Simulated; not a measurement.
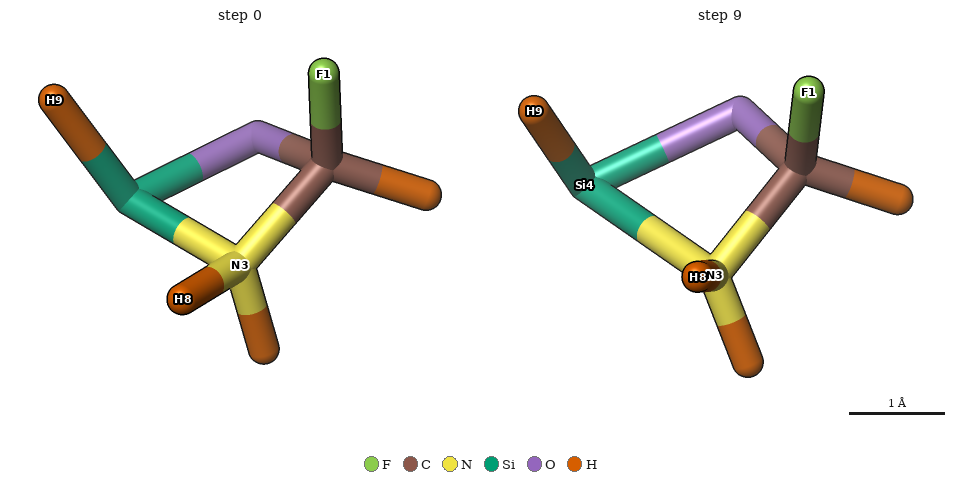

The structure of CH4FNOSi before (left) and after (right) a relaxation, at one scale.

A stick model, seen face on.

The run was meant to prepare an end point of a later path (hydrogen shift) calculation, from a guessed geometry; whether the relaxed structure still is that end point isn't judged here.

Theory: RKS B3LYP-D4/def2-SVP. (no spin polarisation; force threshold 0.02 eV/Å; at most 50 steps)

Summarise the run.

Answer. Over 8 accepted moves (9 points after the start) the energy falls by 374.5 kJ/mol. The largest force component goes from 12 to 0.013 eV/Å. The line search rejected the trial step at point 4 of the run, counted from 0. The Si atom moves most after the best rigid fit: 0.56 Å. Largest moves by element: Si 0.56 Å, H 0.49 Å, O 0.30 Å, F 0.25 Å, N 0.13 Å, C 0.11 Å. Among the contacts that change: N–Si 1.598 → 2.121 Å, O–Si 1.665 → 1.815 Å, C–O 1.466 → 1.331 Å, C–F 1.307 → 1.380 Å. Bond angles that change, for instance: C–N–H 142.6° → 111.6°, N–Si–H 111.7° → 87.4°, Si–N–H 97.5° → 120.9°. The run took 38 s on 2 threads of Intel(R) Xeon(R) Platinum 8488C (Sapphire Rapids), with other jobs on the host, peak memory 0.21 GiB.
